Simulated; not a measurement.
# Run report: C2H2Cl2F2, frequency calculation

C2H2Cl2F2 (1,1-dichloro-2,2-difluoroethane), SMILES FC(F)C(Cl)Cl, computed with HF/6-31G*, RHF.

The geometry was optimised with HF/6-31G*. Figures and captions count atoms from 1; the log counts them from 0 in places.

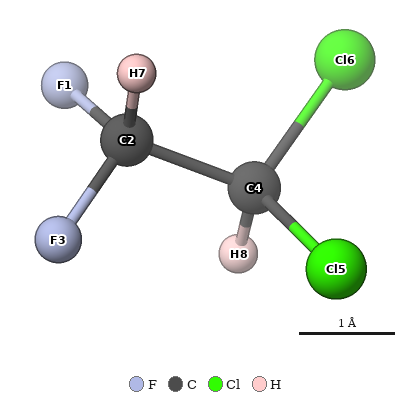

Fig. 1: The structure as given in the input (ball-and-stick view, seen at a tilt; atoms are numbered from 1 in the order of the input). Bond lengths as drawn: C–C 1.52 Å, C–Cl 1.77 Å, C–F 1.33 Å and C–H 1.08 Å.

Input file:
```yaml
crystal:
  periodic: [false, false, false]
  atoms:
    - {symbol: F, position_ang: [0.405511, -1.130638, 1.302405]}
    - {symbol: C, position_ang: [0.679011, -0.311624, 0.285003]}
    - {symbol: F, position_ang: [1.275553, -1.034201, -0.665114]}
    - {symbol: C, position_ang: [-0.632660, 0.230844, -0.268462]}
    - {symbol: Cl, position_ang: [-0.320587, 1.250509, -1.678286]}
    - {symbol: Cl, position_ang: [-1.500437, 1.119476, 0.989304]}
    - {symbol: H, position_ang: [1.344436, 0.467072, 0.617425]}
    - {symbol: H, position_ang: [-1.250837, -0.591439, -0.582275]}
basis:
  gaussian: {orbitals: "6-31G*"}
hamiltonian: {xc: hf}
phonons: {temperatures: {t_min: 298.15, t_max: 298.15, t_step: 1}}
```

Run on 1 thread of Arm Neoverse V2, 24 GiB of memory available, shared host.

Launched with:
```bash
dft run in.yaml --threads 1 --pin off --max-ram 3480MiB --events-out events.jsonl --progress --plain --runs-dir runs
```

Log:
```
Functional definition: HF
  name "HF"
  exchange = exact_x
  correlation = 0
1055 factors; integrals over basis functions are off by at most 2.9e-4 eV
mean field evaluation 1: about -32506.8584 eV, gradient 3.7e1 eV
mean field evaluation 2: about -32506.9674 eV, gradient 3.8e1 eV
mean field evaluation 4: about -32510.1514 eV, gradient 3.3e0 eV
mean field evaluation 8: about -32510.1987 eV, gradient 2.1e-4 eV
mean field -32510.19865989 eV, -1194.7277645469 hartree, gradient 2.3e-5 eV, S^2 0.000000; 0 other end points of the search recorded, 0 dependent functions left out
the calculation of the forces begins
reference -32510.19865989 eV, -1194.7277645469 hartree; 33, 33 occupied and 69, 69 virtual orbitals, 1055 factors
these checks for a lower state are left out or cut short: stability, starts, cluster_reference, orbital_swaps, neighbouring_geometries, increment
1055 factors; integrals over basis functions are off by at most 2.9e-4 eV
mean field evaluation 16: about -32510.1986 eV, gradient 2.6e-6 eV
mean field -32510.19863237 eV, -1194.7277635355 hartree, gradient 2.8e-6 eV, S^2 0.000000; 0 other end points of the search recorded, 0 dependent functions left out
[... from here on the field's lines of each further geometry are left out, up to the last ...]
the calculation of the forces begins
reference -32510.19863039 eV, -1194.7277634629 hartree; 33, 33 occupied and 69, 69 virtual orbitals, 1055 factors
these checks for a lower state are left out or cut short: stability, starts, cluster_reference, orbital_swaps, neighbouring_geometries, increment
1055 factors; integrals over basis functions are off by at most 2.9e-4 eV
mean field -32510.19863033 eV, -1194.7277634604 hartree, gradient 1.8e-6 eV, S^2 0.000000; 0 other end points of the search recorded, 0 dependent functions left out
the calculation of the forces begins
reference -32510.19863033 eV, -1194.7277634604 hartree; 33, 33 occupied and 69, 69 virtual orbitals, 1055 factors
Total energy: -32510.19865989 eV, -1194.7277645469 hartree
Atom 0 at     0.405511    -1.130638     1.302405 Å, force     0.000056     0.000216    -0.000242 eV/Å
Atom 1 at     0.679011    -0.311624     0.285003 Å, force     0.001831    -0.000527     0.000754 eV/Å
Atom 2 at     1.275553    -1.034201    -0.665114 Å, force    -0.000077     0.000268     0.000262 eV/Å
Atom 3 at    -0.632660     0.230844    -0.268462 Å, force    -0.001320    -0.001220    -0.000753 eV/Å
Atom 4 at    -0.320587     1.250509    -1.678286 Å, force     0.000473     0.000021    -0.000136 eV/Å
Atom 5 at    -1.500437     1.119476     0.989304 Å, force     0.000211     0.000061     0.000506 eV/Å
Atom 6 at     1.344436     0.467072     0.617425 Å, force    -0.000927     0.000161    -0.000389 eV/Å
Atom 7 at    -1.250837    -0.591439    -0.582275 Å, force    -0.000248     0.001021    -0.000001 eV/Å
Dipole moment:     0.017651     0.014639     0.008505 e Å
Vibrations: 87.38 197.63 272.12 375.03 431.42 432.87 619.37 868.91 914.38 1179.81 1255.28 1283.84 1386.70 1393.97 1546.77 1583.20 3356.00 3370.43 cm⁻¹, zero-point energy 1.274254 eV
```

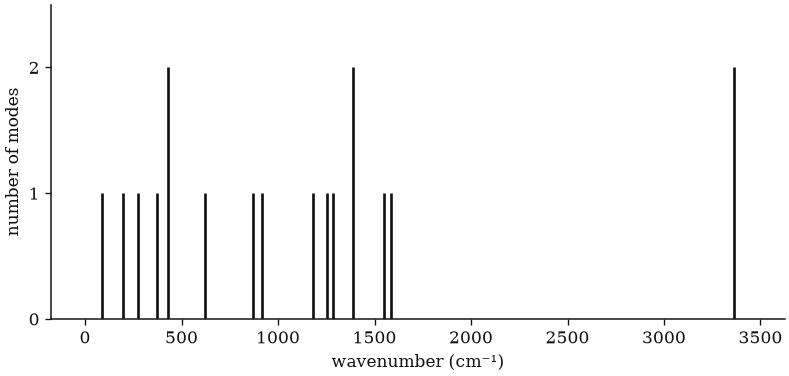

Fig. 2: Harmonic vibrational wavenumbers from the force constants; neighbouring modes closer than 15 cm⁻¹ are counted in one stick. 18 modes from 87 to 3370 cm⁻¹, none imaginary.

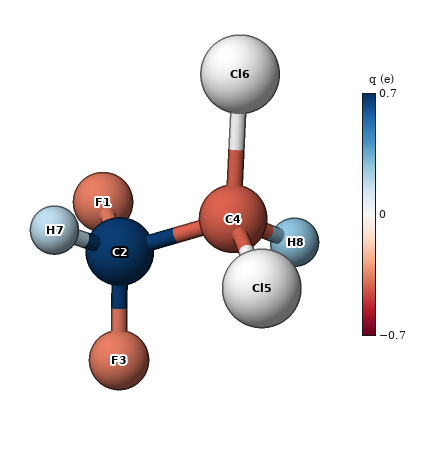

Fig. 3: Mulliken charges, as the colour of each atom (ball-and-stick view, seen at a tilt; atoms are numbered from 1 in the order of the input). By element: F −0.37, C −0.42 to +0.66, Cl +0.01 and H +0.19 to +0.29 e.

Key numbers:

- outcome: converged
- total energy: −1194.727765 hartree
- basis functions: 102
- largest force: 0.002 eV/Å
- zero-point energy: 0.046828 hartree
- dipole moment: 0.12 D
- wavenumbers, lowest and highest: 87 and 3370 cm⁻¹
- wall time: 93 s
- peak memory: 0.21 GiB
